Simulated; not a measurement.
# Single-point calculation of C$_{10}$H$_{2}$F$_{12}$O$_{5}$Ti

C$_{10}$H$_{2}$F$_{12}$O$_{5}$Ti (TiO(hfac)2), multiplicity 3, set up with UKS CCSD(T)-d3bjatm/def2-TZVP.

The geometry comes from this level: r2SCAN-D4/def2-SVP.

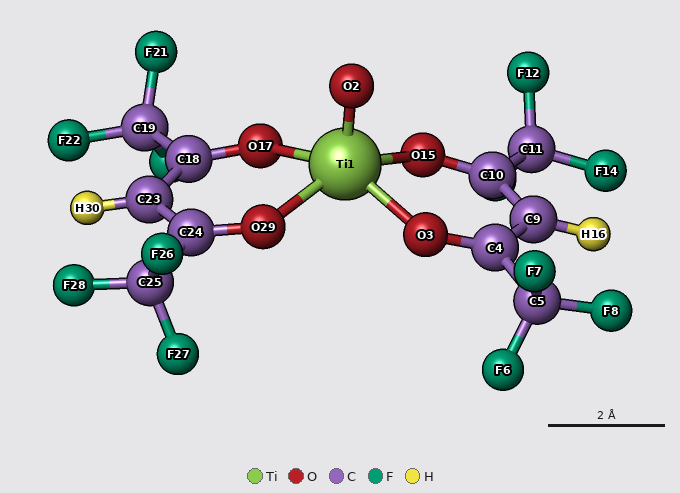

Figure 1. The input geometry (ball-and-stick view, seen at a tilt; atoms are numbered from 1 in the order of the input). Sticks mark near contacts.

The input:
```yaml
crystal:
  periodic: [false, false, false]
  atoms:
    - {symbol: Ti, position_ang: [0.002589, -0.001471, 0.849053]}
    - {symbol: O, position_ang: [0.007470, -0.004246, 2.441867]}
    - {symbol: O, position_ang: [1.945567, -0.006603, 0.308435]}
    - {symbol: C, position_ang: [2.756948, 0.925543, 0.042744]}
    - {symbol: C, position_ang: [4.197936, 0.450164, -0.186109]}
    - {symbol: F, position_ang: [4.235459, -0.369662, -1.240312]}
    - {symbol: F, position_ang: [4.633460, -0.213405, 0.884450]}
    - {symbol: F, position_ang: [5.028777, 1.473482, -0.418035]}
    - {symbol: C, position_ang: [2.439111, 2.283657, -0.080363]}
    - {symbol: C, position_ang: [1.103318, 2.686578, 0.036912]}
    - {symbol: C, position_ang: [0.719254, 4.152928, -0.201165]}
    - {symbol: F, position_ang: [0.097856, 4.640499, 0.872848]}
    - {symbol: F, position_ang: [-0.109227, 4.233618, -1.246263]}
    - {symbol: F, position_ang: [1.791425, 4.913683, -0.452821]}
    - {symbol: O, position_ang: [0.121924, 1.936453, 0.305678]}
    - {symbol: H, position_ang: [3.213841, 3.009980, -0.317448]}
    - {symbol: O, position_ang: [-1.943656, 0.005508, 0.320361]}
    - {symbol: C, position_ang: [-2.756650, -0.925719, 0.056384]}
    - {symbol: C, position_ang: [-4.199014, -0.449569, -0.161955]}
    - {symbol: F, position_ang: [-4.242988, 0.374043, -1.212951]}
    - {symbol: F, position_ang: [-4.627997, 0.210130, 0.913628]}
    - {symbol: F, position_ang: [-5.031246, -1.472075, -0.392480]}
    - {symbol: C, position_ang: [-2.439577, -2.283388, -0.073412]}
    - {symbol: C, position_ang: [-1.103093, -2.686695, 0.034278]}
    - {symbol: C, position_ang: [-0.720505, -4.152201, -0.211254]}
    - {symbol: F, position_ang: [-0.092671, -4.643540, 0.857276]}
    - {symbol: F, position_ang: [0.101663, -4.229225, -1.261590]}
    - {symbol: F, position_ang: [-1.794184, -4.912066, -0.459121]}
    - {symbol: O, position_ang: [-0.120070, -1.937504, 0.299666]}
    - {symbol: H, position_ang: [-3.215750, -3.008889, -0.308282]}
basis:
  gaussian: {orbitals: def2-TZVP, fitting: {mean_field: def2-universal-jkfit}}
magnetization: {spin_polarized: true, initial_magnetization: 2}
hamiltonian: {xc: {name: CCSD(T)}, dispersion: d3bjatm}
scf: {lower_state_search: off}
output: {forces: true}
```

Machine: 2 CPU threads, shared host.

Command:
```bash
dft run in.yaml --threads 2 --pin off --events-out ev --progress --plain --max-ram 32768MiB --backend cuda --devices 0, --max-vram 18GiB
```

The program's output:
```
Error: YAML parse error: error: line 37 column 19: hamiltonian.xc: no functional is named "CCSD(T)"; the names, which are not case-sensitive, are SVWN5, SPW92, PBE, PBE0, PBEsol, revPBE, revPBE0, RPBE, rPW86-PBE, HSE06, wPBEh, LC-wPBE, HISS, HF, BLYP, B3LYP, B3LYP5, BHLYP, CAM-B3LYP, r2SCAN, r2SCANh, r2SCAN0, r2SCAN50, B97, wB97, wB97X, wB97X-V, B97M-V, wB97M-V, B2PLYP, B2GP-PLYP, PBE0-DH, PBE-QIDH
  --> <input>:37:19
   |
35 |   gaussian: {orbitals: def2-TZVP, fitting: {mean_field: def2-universal-jkfit}}
36 | magnetization: {spin_polarized: true, initial_magnetization: 2}
37 | hamiltonian: {xc: {name: CCSD(T)}, dispersion: d3bjatm}
   |                   ^ hamiltonian.xc: no functional is named "CCSD(T)"; the names, which are not case-sensitive, are SVWN5, SPW92, PBE, PBE0, PBEsol, revPBE, revPBE0, RPBE, rPW86-PBE, HSE06, wPBEh, LC-wPBE, HISS, HF, BLYP, B3LYP, B3LYP5, BHLYP, CAM-B3LYP, r2SCAN, r2SCANh, r2SCAN0, r2SCAN50, B97, wB97, wB97X, wB97X-V, B97M-V, wB97M-V, B2PLYP, B2GP-PLYP, PBE0-DH, PBE-QIDH
38 | scf: {lower_state_search: off}
39 | output: {forces: true}
   |
```

Outcome:

- outcome: refused by the program

Diagnosis:

A setting was made wrong on purpose: method. The program refused the input: “YAML parse error: error: line 37 column 19: hamiltonian.xc: no functional is named "CCSD(T)" …”

Cost: the run behind this (30 atoms in its input) lasted 0.05 s of wall time on one NVIDIA H100 GPU, with 2 threads of AMD EPYC 7R13. The machine and GPU were shared with other jobs. The program was a development build.
